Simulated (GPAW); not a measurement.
# Eigenchannels: alkanedithiol-2 between two Ir chains

The transmission of alkanedithiol-2 between two Ir chains is taken apart here into eigenchannels, independent ways through the junction (PBE in GPAW, DZP basis). They are numbered by size at each energy, so that one number can stand for different waves at different energies. Spin–orbit coupling is left out. Both spins are treated alike.

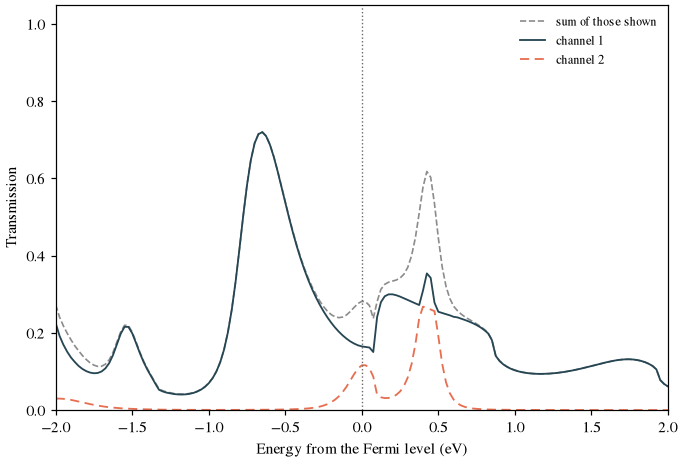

At the Fermi level channel 1, channel 2 and channel 3 pass 0.16, 0.12 and 0.00 of an electron wave for each spin. The leads are straight, evenly spaced chains, which a free chain of such atoms needn't be. Between the leads the chain isn't straight: an atom stands 1.2 Å off the axis.

Unless a measurement is named, the values are calculated.

Run time: 4.9 min on 1 thread of AMD EPYC 9R14 (Zen 4), shared host (GPAW, transmission, PBE, LCAO, H2Ir8CS, 24 atoms, k-mesh 1×1×2, basis dzp, transverse mesh 1×1).
